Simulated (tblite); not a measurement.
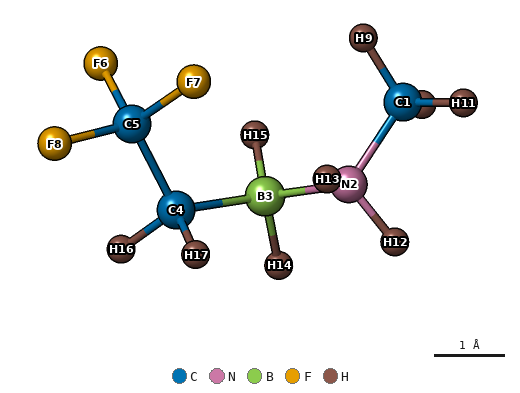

C$_{3}$H$_{9}$BF$_{3}$N, before the relaxation. The picture is a ball-and-stick view, seen at a tilt.

The calculation used GFN2-xTB geometry optimisation, gas phase in tblite.

```xyz
17

C     1.9907    0.7547    0.3934
N     1.1350   -0.4253    0.4123
B     0.2356   -0.5188   -0.7847
C    -1.2541   -0.7270   -0.3250
C    -2.0079    0.5015    0.0732
F    -2.1400    1.4334   -0.9436
F    -1.4013    1.0450    1.1843
F    -3.3077    0.2112    0.4792
H     1.3967    1.6844    0.4657
H     2.5633    0.7653   -0.5337
H     2.6251    0.6866    1.2913
H     1.7866   -1.2665    0.4700
H     0.5392   -0.3894    1.2838
H     0.6055   -1.4892   -1.4043
H     0.3364    0.4078   -1.5301
H    -1.8574   -1.2424   -1.1079
H    -1.2527   -1.4193    0.5663
```

Where does the relaxation end?

After 143 geometry steps the energy has fallen by 0.688 eV. The largest move after the best rigid fit is that of H13, 1.47 Å. Largest moves by element: H 1.47 Å, F 0.81 Å, N 0.65 Å, C 0.45 Å, B 0.26 Å. Some distances before and after: N2–B3 1.500 → 1.633 Å, B3–C4 1.573 → 1.646 Å, N2–H12 1.066 → 1.017 Å, C5–F8 1.392 → 1.350 Å. Bond angles that change, for instance: H14–B3–H15 106.1° → 113.7°, N2–B3–H15 113.5° → 106.4°, F6–C5–F7 111.6° → 104.7°. Among other motions, groups turn about N2–B3 by about 65°, B3–C4 by about 25°.

History of the run:

| step | E − E(0), eV |
| --- | --- |
| 0 | 0.0000 |
| 1 | -0.3471 |
| 2 | -0.4433 |
| 3 | -0.5025 |
| 4 | -0.5354 |
| 5 | -0.5516 |
| 6 | -0.5612 |
| 7 | -0.5683 |
| 8 | -0.5744 |
| 9 | -0.5790 |
| 10 | -0.5819 |
| 17 | -0.5939 |
| 24 | -0.6006 |
| 31 | -0.6067 |
| 38 | -0.6107 |
| 45 | -0.6118 |
| 52 | -0.6132 |
| 59 | -0.6141 |
| 66 | -0.6155 |
| 73 | -0.6176 |
| 80 | -0.6184 |
| 87 | -0.6192 |
| 94 | -0.6291 |
| 101 | -0.6341 |
| 108 | -0.6475 |
| 115 | -0.6660 |
| 122 | -0.6825 |
| 129 | -0.6865 |
| 136 | -0.6878 |
| 143 | -0.6884 |

The structure at the end:

```xyz
17

C     2.3493    0.4968    0.3156
N     0.9313    0.1860    0.4815
B     0.1936   -0.2898   -0.8953
C    -1.3050   -0.8341   -0.4861
C    -2.1376    0.1420    0.2835
F    -2.2162    1.3643   -0.2686
F    -1.6463    0.3606    1.5407
F    -3.4121   -0.2563    0.4793
H     2.4526    1.2802   -0.4318
H     2.8664   -0.3877   -0.0491
H     2.8053    0.8242    1.2513
H     0.8105   -0.5526    1.1708
H     0.4384    1.0080    0.8226
H     0.8412   -1.1809   -1.3396
H     0.1493    0.6652   -1.5984
H    -1.8548   -1.0665   -1.3975
H    -1.2728   -1.7473    0.1113
```

After the run, drawn alike:

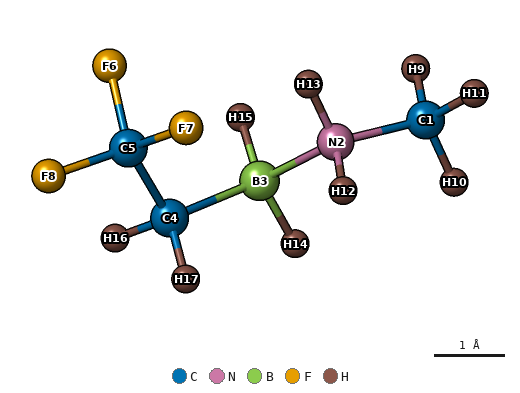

Time and hardware: the GFN2-xTB geometry optimisation behind this (17 atoms in its input) needed 2.4 s of wall time on one thread of Intel Xeon at 2.5 GHz, with a peak memory of 0.18 GiB. The host was shared, so the time is rough.
